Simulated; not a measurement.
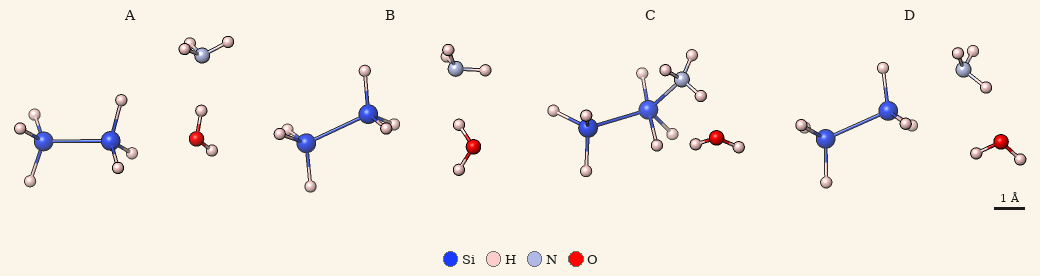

4 geometries from one relaxation of Si₂NH₁₁O (started from a transition state, displaced along its imaginary mode), in shuffled order. The picture is a ball-and-stick view, seen at a tilt.

Theory: RKS PBE0-D4/def2-TZVP. (force threshold 0.005 eV/Å; at most 200 steps)

Put them in the order of the run, from the start to the converged end.

C, D, B, A. They are steps 0, 13, 48, 87, at +255.8 kJ/mol, +18.8 kJ/mol, +7.77 kJ/mol relative to the last. The atom that moves furthest after the best rigid fit is an H atom (2.46 Å). Largest moves by element: H 2.46 Å, N 1.63 Å, Si 1.46 Å, O 0.63 Å. Among the contacts that change: N–Si 1.928 → 4.337 Å, H–Si 1.759 → 1.482 Å, H–O 0.818 → 0.979 Å, H–N 0.922 → 1.013 Å. Bonds break, among them: N–Si (1.93 → 4.34 Å). Among the angles between lasting bonds that change: H–Si–H 170.9° → 111.0°, H–Si–Si 74.4° → 108.8°, H–Si–H 87.4° → 111.4°. Over 75 accepted moves (87 points after the start) the energy falls by 255.8 kJ/mol. Largest force component: 15 eV/Å at the start, 0.0023 eV/Å at the end. The line search rejected the trial steps at points 14, 36, 37, 40, 44, 53, 55, 58 and more of the run, counted from 0. The forces were under the threshold at step 64 (counted from 0), but the run went on from there. Cost: 2.1 min on 8 threads of Arm Neoverse V2, on a shared host.
